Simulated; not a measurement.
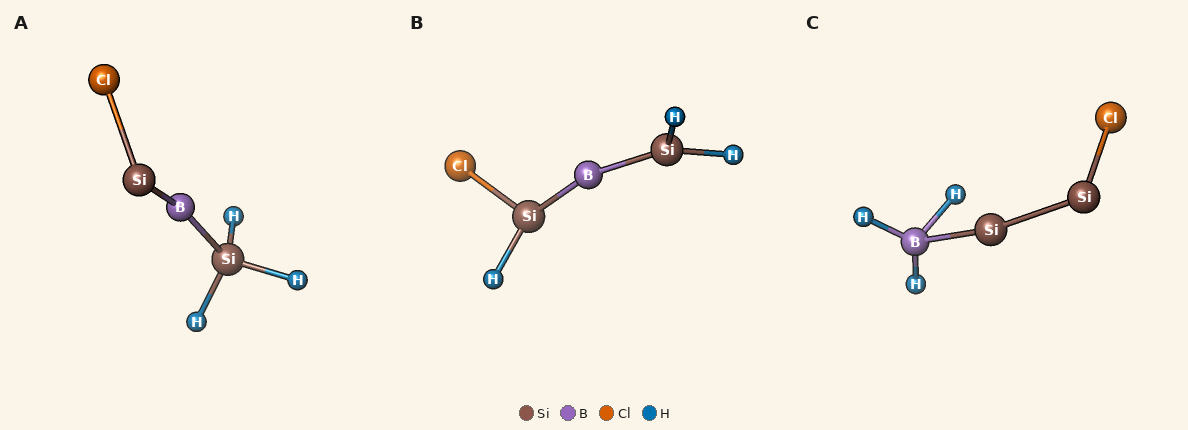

3 stationary structures of one formula. State: charge −1, singlet. Geometries: PBE0-D4/def2-TZVPD. Electronic energies: RHF-CCSD(T) (frozen core)/def2-TZVPPD, without zero-point energy. No frequency run is at hand to confirm each as a minimum. Each is one conformer, not always the lowest.

Which structure is the most stable?

C is lowest (Cs); B lies 36.3 kJ/mol above it (C1), A lies 52.0 kJ/mol above it (Cs).

Time and hardware: 3 timed runs behind this (CCSD(T)/def2-TZVPPD; inputs of 7 atoms) needed 1.7 to 1.9 min of wall time each, on 2 threads of Arm Neoverse V2. The hosts were shared, and the program was a development build.
